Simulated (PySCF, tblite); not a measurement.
# C8H8BrP: geometry, infrared bands and NMR shifts

Aim: predict the infrared bands and NMR shifts of C8H8BrP (`Brc1cpccc1C1CC1`).

The runs use tblite 0.8.0 and PySCF 2.14.0, with density-fitted response routines of our own; the level of theory stands in each step. All values are computed, except where a source is named. Atoms count from 0, in the outputs and in this text.

### 1 Starting geometry

18 atoms, charge 0, multiplicity 1; geometry from: force field or distance geometry start.

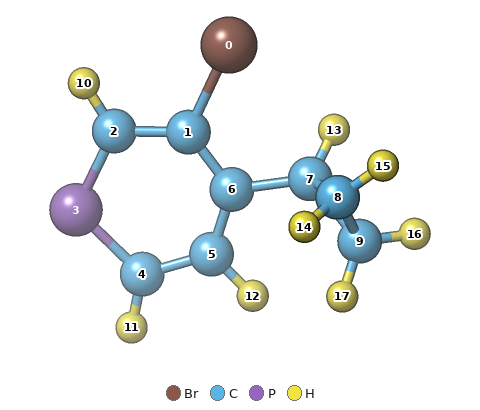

As it starts; bromine brown, carbon blue, phosphorus purple, hydrogen yellow, atoms numbered.

### 2 Geometry optimisation with GFN2-xTB

The job: settings as JSON, then the geometry in Å.

```
{"job": {"kind": "relax", "xc": "GFN2-xTB", "basis": "xTB"}, "charge": 0, "multiplicity": 1}
Br     0.360300    -2.909200    -0.613700
C      1.150900    -1.178100    -0.326100
C      2.532300    -1.179700    -0.159400
P      3.276100     0.388800     0.099600
C      2.056600     1.621100     0.128100
C      0.757400     1.209500    -0.076200
C      0.355900    -0.069800    -0.276600
C     -1.112500    -0.310100    -0.462500
C     -1.953000    -0.591700     0.754500
C     -2.119600     0.700600    -0.035500
H      3.084600    -2.106400    -0.212600
H      2.274800     2.675700     0.273700
H     -0.001600     2.006200    -0.053100
H     -1.381700    -0.917800    -1.337200
H     -1.562400    -0.452600     1.775000
H     -2.831300    -1.267400     0.654700
H     -3.003200     0.812100    -0.703600
H     -1.892300     1.575000     0.559200
```

Launch:

```console
> OMP_NUM_THREADS=1 python probes_run.py task.json out
```

One launch serves the whole session: the jobs run in the order shown.

What it wrote:

```text
step      E/eV     max force
  0    -754.75273    2.512
  1    -754.98252    1.225
  2    -755.09846    0.829
  3    -755.21294    0.610
  4    -755.25487    0.546
  5    -755.30736    0.409
  6    -755.32242    0.298
  7    -755.33158    0.201
  8    -755.33845    0.195
  9    -755.34471    0.163
 10    -755.34842    0.183
 11    -755.35091    0.129
 12    -755.35276    0.120
 13    -755.35403    0.087
 14    -755.35467    0.069
 15    -755.35515    0.068
 16    -755.35570    0.054
 17    -755.35622    0.057
 18    -755.35660    0.043
 19    -755.35685    0.035
 20    -755.35707    0.040
 21    -755.35732    0.042
 22    -755.35758    0.041
 23    -755.35783    0.037
 24    -755.35810    0.048
 25    -755.35837    0.054
 26    -755.35860    0.042
 27    -755.35875    0.028
 28    -755.35886    0.026
 29    -755.35896    0.029
 30    -755.35907    0.027
 31    -755.35917    0.028
 32    -755.35925    0.021
 33    -755.35931    0.019
 34    -755.35936    0.018
 35    -755.35940    0.018
 36    -755.35945    0.018
 37    -755.35949    0.018
 38    -755.35955    0.022
 39    -755.35962    0.022
 40    -755.35970    0.022
 41    -755.35977    0.019
 42    -755.35983    0.021
 43    -755.35989    0.023
 44    -755.35998    0.026
 45    -755.36011    0.033
 46    -755.36026    0.039
 47    -755.36041    0.038
 48    -755.36054    0.026
 49    -755.36063    0.028
 50    -755.36071    0.027
 51    -755.36080    0.032
 52    -755.36094    0.038
 53    -755.36115    0.043
 54    -755.36149    0.051
 55    -755.36193    0.054
 56    -755.36242    0.064
 57    -755.36291    0.059
 58    -755.36341    0.060
 59    -755.36397    0.064
 60    -755.36449    0.046
 61    -755.36484    0.039
 62    -755.36500    0.042
 63    -755.36520    0.047
 64    -755.36534    0.034
 65    -755.36560    0.021
 66    -755.36568    0.022
 67    -755.36579    0.018
 68    -755.36584    0.016
 69    -755.36588    0.013
 70    -755.36591    0.015
 71    -755.36595    0.016
 72    -755.36598    0.013
 73    -755.36602    0.012
 74    -755.36605    0.012
 75    -755.36607    0.011
 76    -755.36609    0.009
```

Hardware: 1 thread of Arm Neoverse V1, shared host.

The steps of the relaxation: (not every step is listed)

```csv
step,energy from step 0 (eV),largest force (eV/Å)
0,0.0000,2.5117
1,-0.2298,1.2247
2,-0.3457,0.8291
3,-0.4602,0.6102
4,-0.5021,0.5456
5,-0.5546,0.4091
6,-0.5697,0.2983
7,-0.5788,0.2007
8,-0.5857,0.1949
14,-0.6019,0.0689
20,-0.6043,0.0401
26,-0.6059,0.0415
32,-0.6065,0.0211
38,-0.6068,0.0225
44,-0.6072,0.0258
50,-0.6080,0.0267
56,-0.6097,0.0644
62,-0.6123,0.0424
68,-0.6131,0.0163
71,-0.6132,0.0156
72,-0.6132,0.0132
73,-0.6133,0.0118
74,-0.6133,0.0117
75,-0.6133,0.0108
76,-0.6134,0.0086
```

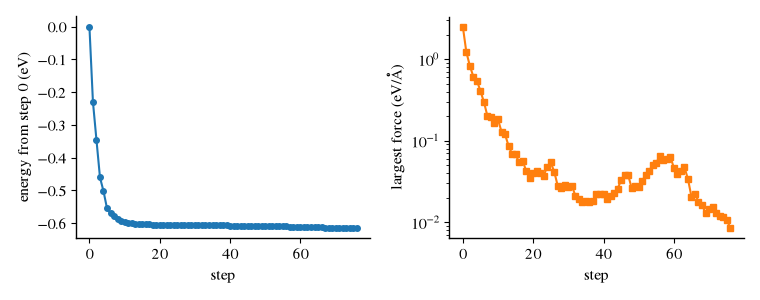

Energy and force, step by step.

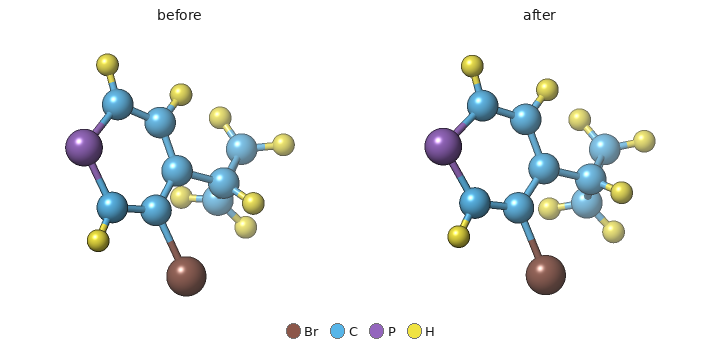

Before and after, at one scale.

Distances of close pairs at the start and the end, largest changes first:

```csv
bond,before (Å),after (Å),change (Å)
C5–C6,1.356,1.391,+0.036
C9–H16,1.113,1.079,-0.034
C8–H15,1.113,1.079,-0.034
C1–C6,1.365,1.394,+0.030
C8–C9,1.524,1.497,-0.027
C8–H14,1.102,1.080,-0.021
C2–P3,1.755,1.735,-0.021
C5–H12,1.101,1.082,-0.018
```

The final coordinates are the input of the step that follows.

### 3 Infrared spectrum with GFN2-xTB

The job: settings as JSON, then the geometry in Å.

```
{"job": {"kind": "ir", "xc": "GFN2-xTB", "basis": "xTB"}, "charge": 0, "multiplicity": 1}
Br     0.352873    -2.883205    -0.410983
C      1.127976    -1.129467    -0.228682
C      2.489647    -1.074499    -0.047304
P      3.409142     0.383121     0.148777
C      2.131276     1.545625     0.015057
C      0.799106     1.254462    -0.180936
C      0.273548    -0.029217    -0.290191
C     -1.184168    -0.234495    -0.489757
C     -2.036138    -0.694607     0.662678
C     -2.202557     0.685957     0.108924
H      3.043012    -2.004486    -0.017500
H      2.416562     2.587525     0.089140
H      0.104690     2.080352    -0.263815
H     -1.424562    -0.667460    -1.455956
H     -1.561698    -0.796871     1.627516
H     -2.796568    -1.435710     0.472073
H     -3.087091     0.908678    -0.467999
H     -1.863810     1.510615     0.717300
```

What it wrote:

```text
mode    cm-1     km/mol
  1      53.0      0.36
  2      79.8      0.00
  3     133.2      0.08
  4     149.2      0.65
  5     220.0      0.30
  6     243.6      0.69
  7     276.7      0.68
  8     367.8      0.69
  9     382.7      0.25
 10     448.3      0.34
 11     466.6      0.17
 12     579.0      1.71
 13     624.3      4.30
 14     676.7      2.20
 15     779.1     11.32
 16     804.4      1.78
 17     826.8      0.79
 18     831.7      2.28
 19     857.7      5.28
 20     878.0      0.55
 21     912.4      0.86
 22     921.6     12.57
 23     986.3      6.37
 24    1010.1      8.17
 25    1054.4      4.10
 26    1075.0      1.53
 27    1080.8      0.70
 28    1092.3      2.96
 29    1152.5      0.84
 30    1167.7      8.25
 31    1216.0     11.53
 32    1242.5      0.69
 33    1259.7     11.96
 34    1341.3      1.69
 35    1347.3     28.80
 36    1399.9     25.92
 37    1437.9      0.08
 38    1450.7     36.75
 39    1488.4      2.75
 40    1552.6      6.05
 41    3015.2     19.13
 42    3045.3      7.67
 43    3053.8      3.27
 44    3059.8     21.66
 45    3088.2     12.53
 46    3092.2     21.01
 47    3096.3     14.25
 48    3112.3     43.91
```

Hardware: 1 thread of Arm Neoverse V1, shared host.

Which atoms move in the most intense modes:

```csv
cm⁻¹,km/mol,atoms
1347,28.8,"H12 17 %, C2 17 %, C7 12 %, H10 11 %"
1400,25.9,"C7 27 %, C6 16 %"
1451,36.8,"C6 48 %, C5 20 %, C1 12 %"
3015,19.1,H13 92 %
3060,21.7,"H12 77 %, H11 16 %"
3092,21.0,"H17 61 %, H16 32 %"
3096,14.2,"H15 48 %, H16 35 %"
3112,43.9,"H15 39 %, H16 20 %, H17 18 %, H14 13 %"
```

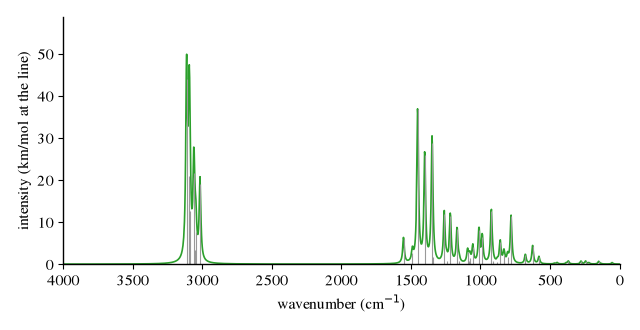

The infrared spectrum from these modes, unscaled. Lines are broadened to a width of 14 cm⁻¹ (Lorentzian).

### 4 NMR shieldings: PBE0/pcSseg-1

Settings changed since step 3:

```diff
@@ -1,2 +1,2 @@
-{"job": {"kind": "ir", "xc": "GFN2-xTB", "basis": "xTB"}, "charge": 0, "multiplicity": 1}
+{"job": {"kind": "nmr", "xc": "PBE0", "basis": "pcSseg-1"}, "charge": 0, "multiplicity": 1}
 Br     0.352873    -2.883205    -0.410983
```

Level: GIAO PBE0/pcSseg-1 NMR shielding, non-relativistic, gas phase.

What it wrote:

```text
coarse grid: 74960 points
cycle   1  E = -3223.9595820740  dE =  5.379e-01  |g| = 7.785e-01  |ddm| = 4.582e+00
cycle   2  E = -3223.9418905697  dE =  1.769e-02  |g| = 5.919e-01  |ddm| = 8.434e-01
cycle   3  E = -3223.9937359654  dE = -5.185e-02  |g| = 2.323e-01  |ddm| = 7.221e-01
cycle   4  E = -3224.0068084702  dE = -1.307e-02  |g| = 8.113e-02  |ddm| = 3.213e-01
cycle   5  E = -3224.0084283739  dE = -1.620e-03  |g| = 2.217e-02  |ddm| = 1.085e-01
cycle   6  E = -3224.0085608212  dE = -1.324e-04  |g| = 5.044e-03  |ddm| = 2.979e-02
cycle   7  E = -3224.0085668006  dE = -5.979e-06  |g| = 1.660e-03  |ddm| = 7.981e-03
final grid: 157640 points
cycle   8  E = -3224.0085969816  dE =  1.380e-06  |g| = 2.765e-03  |ddm| = 6.258e-03
cycle   9  E = -3224.0085913540  dE =  5.628e-06  |g| = 5.154e-03  |ddm| = 1.042e-02
cycle  10  E = -3224.0085991463  dE = -7.792e-06  |g| = 4.839e-04  |ddm| = 7.085e-03
cycle  11  E = -3224.0085992076  dE = -6.128e-08  |g| = 4.747e-05  |ddm| = 5.588e-04
cycle  12  E = -3224.0085992081  dE = -5.416e-10  |g| = 2.193e-05  |ddm| = 8.438e-05
converged SCF energy = -3224.0085992081

GIAO shielding tensors (ppm)
atom      isotropic    diamagn.    paramagn.     s11        s22        s33       span
  0 Br    1917.202    3123.310   -1206.108   1481.270   1506.924   2763.414   1282.144
  1 C       30.754     250.257    -219.503    -60.824     51.264    101.822    162.646
  2 C       19.329     259.010    -239.681   -133.572     38.306    153.253    286.826
  3 P       92.906     966.068    -873.162   -170.639    -41.588    490.945    661.584
  4 C       23.137     261.672    -238.535   -142.912     31.579    180.744    323.656
  5 C       45.040     250.029    -204.989    -60.675     34.343    161.453    222.128
  6 C       36.217     256.126    -219.909    -47.947     -6.737    163.336    211.283
  7 C      162.303     246.820     -84.517    124.923    157.289    204.697     79.774
  8 C      174.229     252.377     -78.148    142.854    175.463    204.370     61.516
  9 C      178.287     253.806     -75.518    153.552    177.722    203.587     50.036
 10 H       22.325      30.019      -7.693     17.948     18.898     30.130     12.183
 11 H       22.682      29.365      -6.682     20.474     20.617     26.956      6.482
 12 H       23.617      33.117      -9.499     17.793     22.334     30.725     12.932
 13 H       29.514      30.572      -1.058     22.811     28.495     37.236     14.425
 14 H       31.409      31.409       0.000     27.380     29.108     37.740     10.360
 15 H       30.545      30.527       0.018     24.732     27.210     39.692     14.960
 16 H       30.673      29.910       0.764     24.376     26.717     40.927     16.551
 17 H       30.693      32.419      -1.726     24.458     28.540     39.081     14.623
```

Wall time 58 s (1 thread of Arm Neoverse V1, shared host); peak memory 1.2 GiB.

Shifts follow as δ = σ(reference) − σ, with reference shieldings (ppm) from runs at the same level and on the same kind of geometry: 1H TMS 31.72, 13C TMS 186.9, 31P H3PO4 318.4, 79Br HBr 2622. The references are single molecules in the gas phase, so shifts against H2O, NH3, PH3, H3PO4 or CFCl3 are not on the usual liquid scales and can be off by tens of ppm. Atoms listed in one row are averaged.

```csv
atoms,environment,σ (ppm),δ (ppm),δ scaled to CDCl3
C2,aromatic CH,19.3,167.6,161.7
C4,aromatic CH,23.1,163.8,157.9
C1,aromatic carbon bearing bromine,30.8,156.2,135.7
C6,substituted aromatic carbon,36.2,150.7,145.2
C5,aromatic CH,45.0,141.9,136.6
C7,three-membered-ring carbon,162.3,24.6,22.1
"C8, C9",three-membered-ring carbon,176.3,10.7,8.5
H10,hydrogen on an aromatic CH,22.33,9.39,8.96
H11,hydrogen on an aromatic CH,22.68,9.03,8.62
H12,hydrogen on an aromatic CH,23.62,8.10,7.74
H13,hydrogen on a three-membered-ring carbon,29.51,2.20,2.18
"H15, H16",hydrogen on a three-membered-ring carbon,30.61,1.11,1.15
"H14, H17",hydrogen on a three-membered-ring carbon,31.05,0.67,0.73
Br0,bromine bonded to C,1917,705,–
P3,"phosphorus bonded to 2 C, in a 6-membered ring",92.9,225.5,–
```

The scaled column applies a straight-line fit of computed shieldings to shifts measured in CDCl3, with any fitted terms for Cl, Br or S neighbours (root-mean-square error 0.16 ppm for H, 1.9 ppm for C).

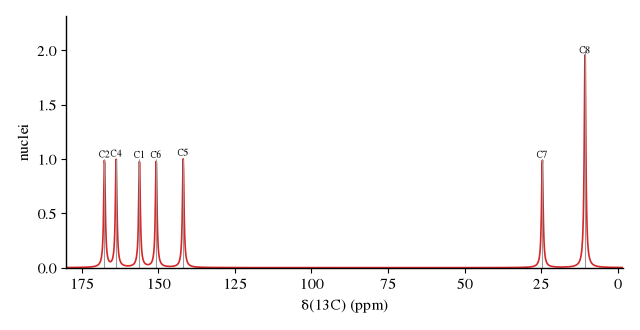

13C lines at the computed shifts, without couplings. Lines are broadened to a width of 0.63 ppm (Lorentzian).

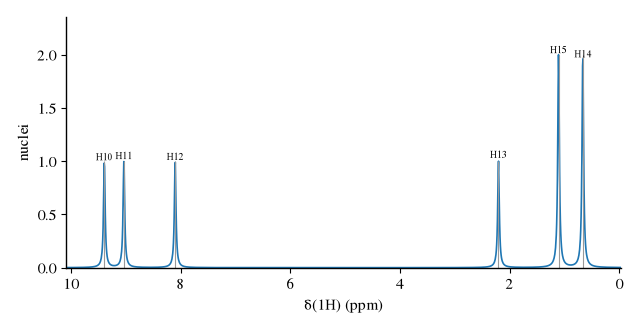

1H lines at the computed shifts, without couplings. Lines are broadened to a width of 0.03 ppm (Lorentzian).

The run also stored atomic charges by several schemes (e):

```csv
atoms,Mulliken,IAO,Hirshfeld,ESP fit
Br0,-0.11,-0.01,0.00,-0.02
C1,-0.09,-0.04,0.01,-0.64
C2,-0.29,-0.38,-0.12,0.30
P3,0.49,0.38,0.10,-0.26
C4,-0.38,-0.38,-0.11,0.19
C5,0.02,-0.13,-0.04,-0.64
C6,-0.16,0.01,0.01,0.71
C7,-0.19,-0.15,-0.05,-0.09
"C8, C9",-0.17,-0.29,-0.09,-0.32
```

ESP fit charges:

Br0 -0.02; C1 -0.64; C2 0.30; P3 -0.26; C4 0.19; C5 -0.64; C6 0.71; C7 -0.09; C8 -0.10; C9 -0.53; H10 0.08; H11 0.10; H12 0.21; H13 0.10; H14 0.10; H15 0.10; H16 0.20; H17 0.20

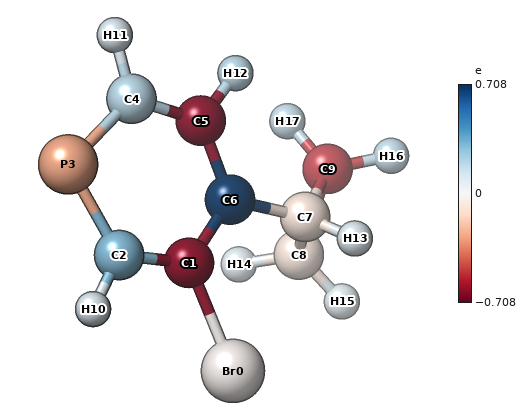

ESP fit charges, as colours on the atoms.

Mayer bond orders: Br0–C1 1.10, C1–C2 1.46, C2–P3 1.31, P3–C4 1.31, C4–C5 1.47, C5–C6 1.44, C6–C7 1.06, C7–C8 0.92, C8–C9 0.98, C6–C1 1.27, C9–C7 0.98.

Ring of atoms C1, C2, P3, C4, C5, C6: NICS(0) -7.8, NICS(1) -10.4, NICS(1)zz -24.8 ppm (means of both faces).

Ring of atoms C7, C8, C9: NICS(0) -42.0, NICS(1) -8.0, NICS(1)zz -19.8 ppm (means of both faces).

In rings of three or four atoms NICS is ruled by the nearby σ bonds, so it says little on aromaticity.

### 5 What came out

```
                                                               quantity                                              value
                              strongest single infrared mode (GFN2-xTB)                               3112 cm⁻¹, 44 km/mol
                                           zero-point energy (GFN2-xTB)                                      83.5 kcal/mol
13C shifts against TMS (PBE0/pcSseg-1, means over atoms taken as alike)  167.6, 163.8, 156.2, 150.7, 141.9, 24.6, 10.7 ppm
 1H shifts against TMS (PBE0/pcSseg-1, means over atoms taken as alike)             9.39, 9.03, 8.10, 2.20, 1.11, 0.67 ppm
                                79Br shifts against HBr (PBE0/pcSseg-1)                                            705 ppm
                               31P shifts against H3PO4 (PBE0/pcSseg-1)                                          225.5 ppm
```

Over 76 steps the energy fell by 0.613 eV; of the close pairs, C5–C6 changed most, 1.356 to 1.391 Å. No mode is imaginary among the 48: a minimum at this level. The strongest single mode, at 3112 cm⁻¹, is spread over several atoms, H15, H16, H17, H14 among them. GFN2-xTB is a fitted tight-binding method: band positions and strengths are rough. Its intensities can rank the bands wrongly. C1 stands next to heavy halogen, whose spin-orbit shielding this run leaves out, so the computed shift lies too far downfield, most of all for carbon beside Br or I. At PBE0/pcSseg-1: Shielding is most anisotropic at Br0 (span 1282 ppm, paramagnetic term -1206 ppm). NICS(1)zz of -25 ppm above the planar ring from C1 marks a diatropic (aromatic) ring current. Spin-orbit coupling is left out, which matters for shieldings and couplings at and beside the heavy atoms.
